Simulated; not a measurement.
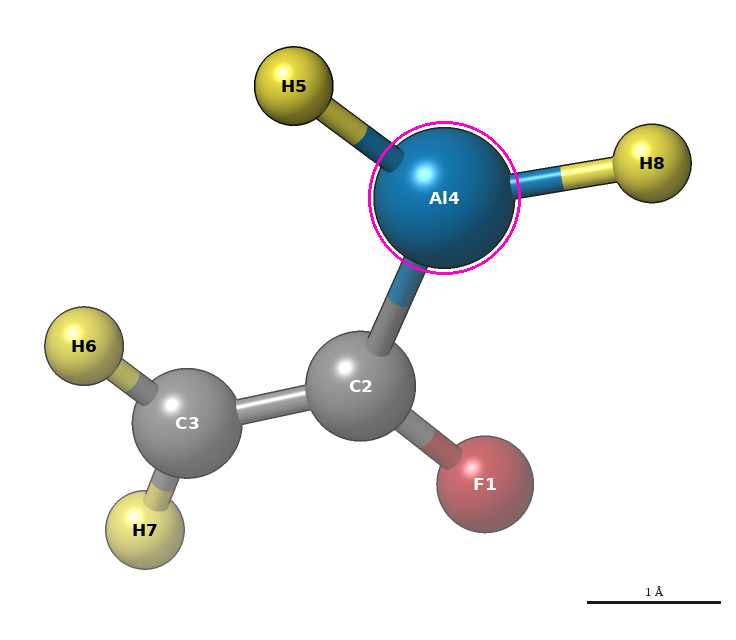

Orthographic view. Distant atoms are faded towards the background colour. Computed geometry: PBE-D4/def2-SVP optimisation. No frequency run is at hand to confirm it as a minimum.

Q: Name the neighbours of the circled atom.

A: The circled atom is Al4; it is bonded to C2, H5, H8.

Q: Of C2 and Al4, which is nearer the viewer?

A: Al4; the bond to C2 points away from the viewer, so it looks shorter than its 1.97 Å.

Q: Which two atoms are farthest apart in space?

A: H7 and H8, 5.25 Å.

Q: What is the shortest path along bonds from the circled atom to H7?

A: Al4–C2–C3–H7, 3 bonds; through space the two are 3.98 Å apart.

Cost: the run behind this (8 atoms in its input) took 25 s on 2 threads of Arm Neoverse V2. The host was shared, and the program was a development build.
